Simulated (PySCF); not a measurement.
# C2H9BSi: what the fields show

```xyz
13

C    -0.4347    1.6115   -0.1067
B    -0.1505    0.0628   -0.0519
C    -1.3674   -0.9357    0.0432
Si    1.6940   -0.6259    0.0005
H    -0.3342    2.0042    0.9082
H    -1.4346    1.8796   -0.4451
H     0.2857    2.1662   -0.7065
H    -1.4374   -1.3034    1.0692
H    -2.3350   -0.5009   -0.2037
H    -1.2322   -1.8246   -0.5723
H     2.7428    0.4001   -0.1223
H     1.9856   -1.5875   -1.0764
H     2.0134   -1.3459    1.2460
```

Geometry: GFN2-xTB.

The calculation used PySCF, PBE0/pcSseg-1, SCF density, gas phase, non-relativistic.

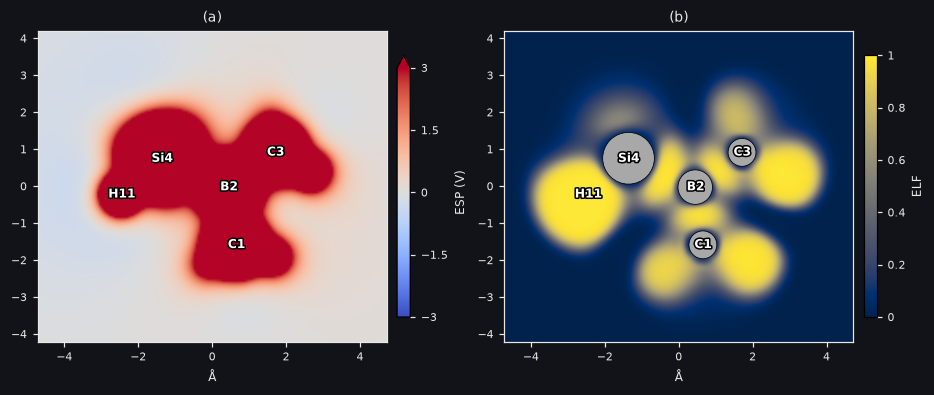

Figure 1. (a) electrostatic potential; (b) electron localisation function on the plane of atoms C1, B2 and C3. Grey discs cover the atomic cores in the ELF map.

**What do the fields say about this system?**

The plane passes through C, B, Si and H nuclei.
C–B (1.58 Å): the ELF peaks at about 1 between the atoms: localised, covalent bonding.
Si–B (1.97 Å): the ELF peaks at about 1 between the atoms, as expected for a shared electron pair.
Si–H (1.47 Å): the ELF climbs to about 1 towards the hydrogen, as it does in any bond to H.
In this plane, outside the dense part of the molecule, the potential is most negative (−0.4 V) near H11.

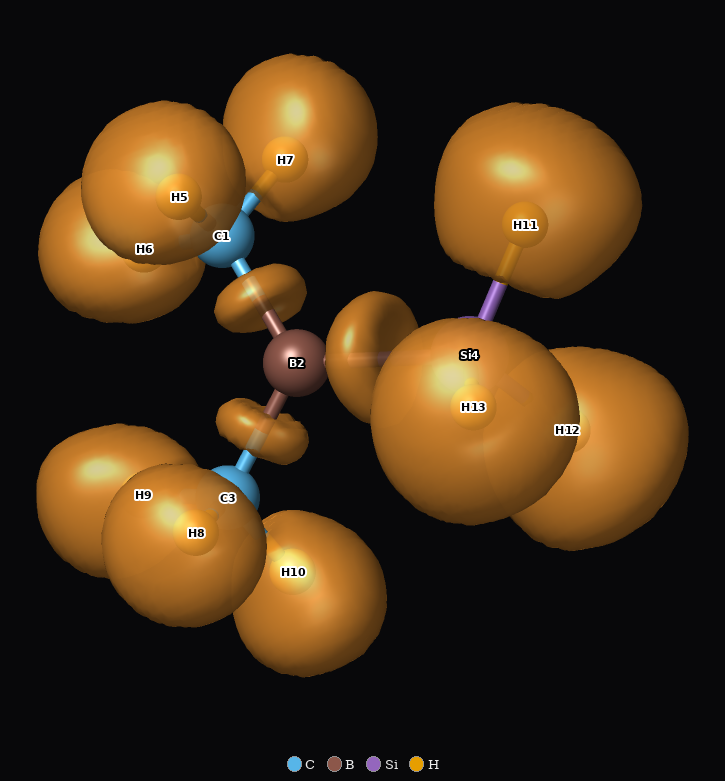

Figure 2. Isosurface of the ELF at 0.85 (orange), seen at a tilt. Core shells and regions of very low density are left out.

**Describe the localisation domains.**

At this value the surface marks out two regions between bonded B–C atoms (shared pairs), one region between bonded B–Si atoms (shared pairs) and nine regions around hydrogen nuclei.

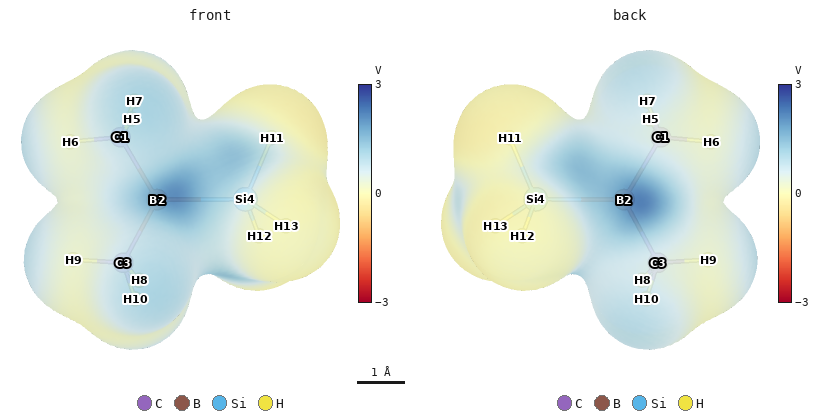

Figure 3. The molecular electrostatic potential painted on the density surface at 0.004 e/bohr³, seen from the front and from behind; the colour scale runs from red (negative) to blue (positive).

**Where is the surface potential most negative and most positive?**

The most negative region (about −0.2 V) lies over H11, the most positive (about +2.1 V) over B2.

Run time: the PBE0/pcSseg-1 NMR shielding run behind this (13 atoms in its input) needed 19 s of wall time on one thread of Arm Neoverse V1, with a peak memory of 0.56 GiB. The host was shared with other jobs.
